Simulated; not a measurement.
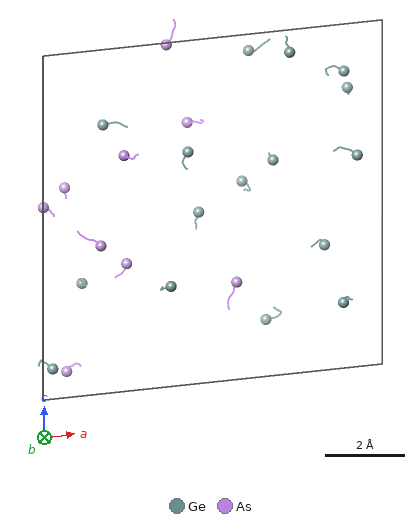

First-principles dynamics of an amorphous cell of composition Ge₁₆As₉ (25 atoms in the cell), 72 fs long. Lines trace each atom's path, in the colour of its element; spheres stand at the starting positions. Seen along the b axis in the simulation cell.

Level of theory: DFT PBE, scalar-relativistic, plane waves, PAW. Set-up: plane-wave cutoff 320 eV; k-point mesh 1 × 1 × 1; Fermi-Dirac smearing 0.259 eV; volume 1.05 times that of the reference cell; set temperature 3000 K; time step 3 fs.

Q: How do the atoms move?

A: In the second half of the run the atoms are, in the root-mean-square, this far from where they began (common drift taken out): As 0.48 Å, Ge 0.40 Å. The run lasts only 72 fs, too short to tell vibration from diffusion. The mean temperature in the second half is 3289 K (standard deviation 390 K). The potential energy in the second half lies on average 35.0 meV per atom above the first frame. The mean pressure there is 5.1 GPa.

Limits of the set-up: the cutoff lies below the recommended one; the periodic images lie only 8.3 Å apart, so the values are limited by the cell's size.

The run took 2.3 min on 2 threads of Arm Neoverse V2, with other jobs on the host, peak memory 0.82 GiB.
